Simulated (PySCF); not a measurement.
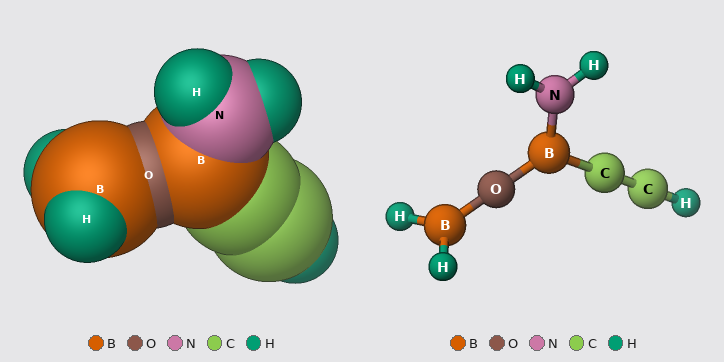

The same structure drawn twice, from different directions.

The geometry was computed by an optimisation with GFN2-xTB. No frequency run is at hand to confirm it as a minimum.

Give the formula.

Answer. C₂H₅B₂NO, 11 atoms: 2 carbon, 5 hydrogen, 2 boron, 1 nitrogen and 1 oxygen.

How many bonds of each kind are drawn?

Answer. 2 B–O, 2 B–H, 2 N–H, 1 B–N, 1 C–B, 1 C–C, 1 C–H.

How many sets of symmetry-equivalent atoms are there?

Answer. 10: 1 B, 1 O, 1 B, 1 N, 1 C, 1 C, 2 H, 1 H, 1 H, 1 H.

Which point group does it belong to?

Answer. Cs.

More results for the same structure follow; atom numbers are the same in all pictures, views and colours differ.

## Dipole moment

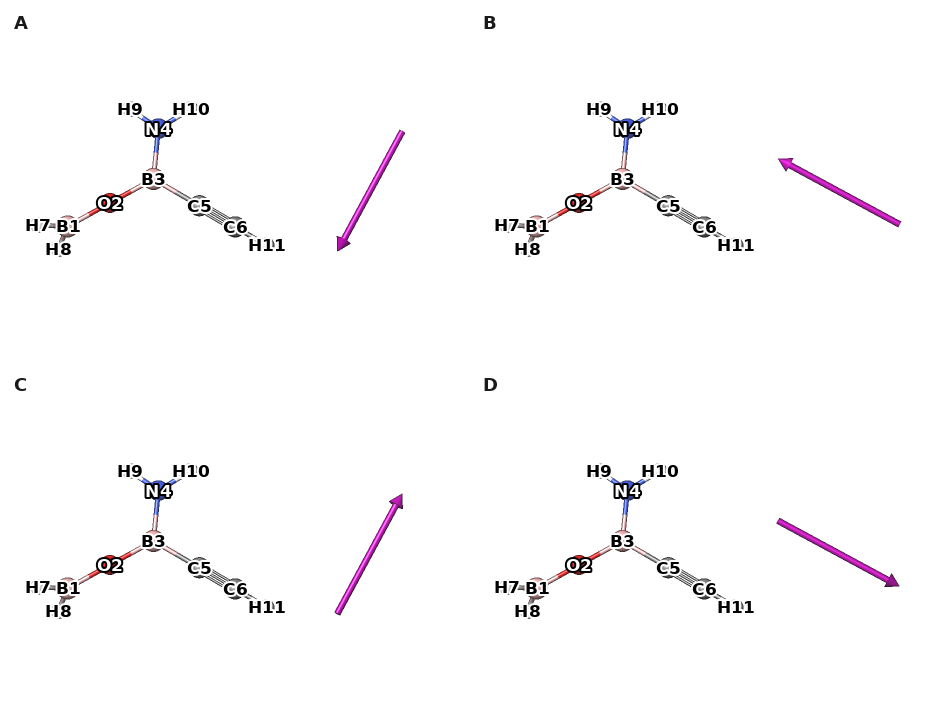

The same molecule four times, each with an arrow. No frequency run is at hand to confirm it as a minimum. Method: CAM-B3LYP/def2-SVPD, gas phase (PySCF 2.14.0).

Which arrow points along the dipole moment, from the negative to the positive end?

Answer. C. The dipole moment is 1.81 D; it points from the side of H7, H8 to the side of H10 (the outermost atoms at the two ends).

## Core levels

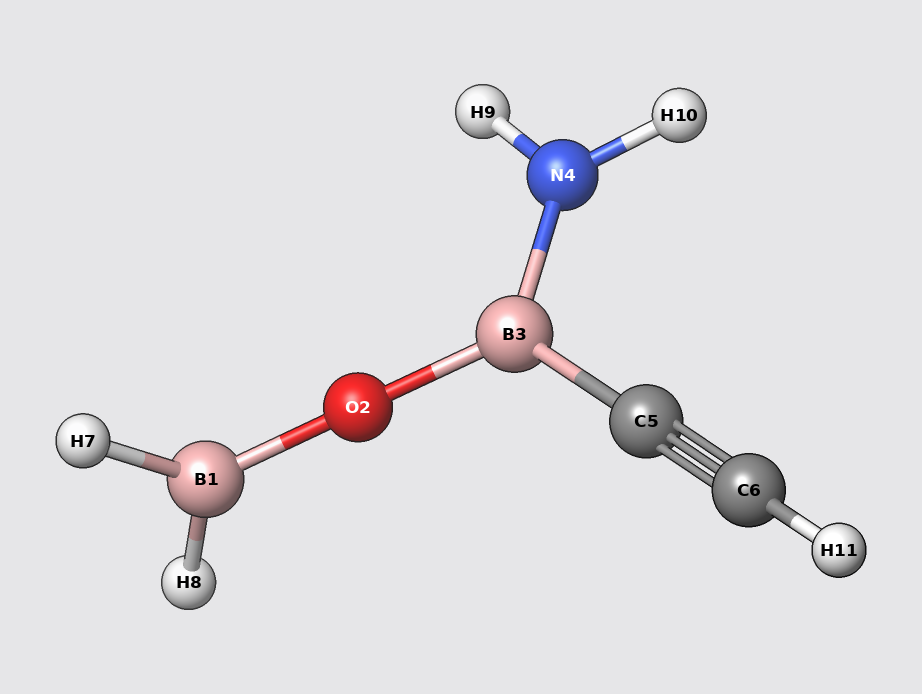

No frequency run is at hand to confirm it as a minimum. Properties computed with delta-SCF UKS SCAN, pcX-2 on the ionised atom, pcseg-1 elsewhere, spin-free X2C (PySCF 2.14.0).

Give the core-electron binding energies (to vacuum) of B1 1s, O2 1s, B3 1s, N4 1s, C5 1s, C6 1s.

```tsv
atom	level	binding energy (eV)
B1	1s	196.8
O2	1s	539.0
B3	1s	197.2
N4	1s	405.1
C5	1s	290.2
C6	1s	290.3
```

## Excitation

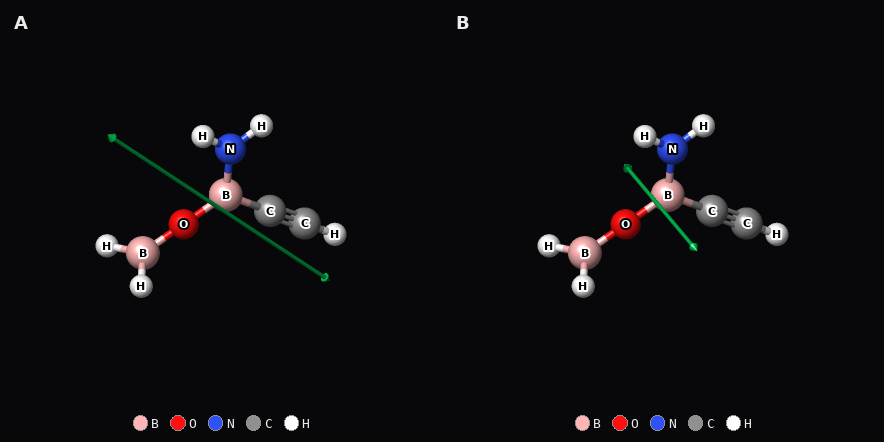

The double arrows show the directions of two transition dipoles from the ground state (lengths mean nothing). No frequency run is at hand to confirm it as a minimum. Level of theory: TDDFT CAM-B3LYP/def2-SVPD, vertical, gas phase, core orbitals frozen in the response (PySCF 2.14.0).

One belongs to singlet state 3 and one to singlet state 7. Which is which?

Answer. A: state 3, 6.34 eV (195 nm), oscillator strength 0.053, of mixed character, with the largest part HOMO−1 → LUMO+1 (weight 0.50).
B: state 7, 7.54 eV (164 nm), oscillator strength 0.022, of mixed character, with the largest part HOMO−1 → LUMO (weight 0.39).

The geometry is semi-empirical. Around B such bond lengths and angles can be off by a tenth of an ångström or more and by several degrees, and values that hang on the shape move with them.

Of two timed runs behind this (inputs of 11 atoms), the shorter took 20 s of wall time and the longer 44 s, on one thread (processor not recorded). Of these: TDDFT CAM-B3LYP/def2-SVPD, 20 s.
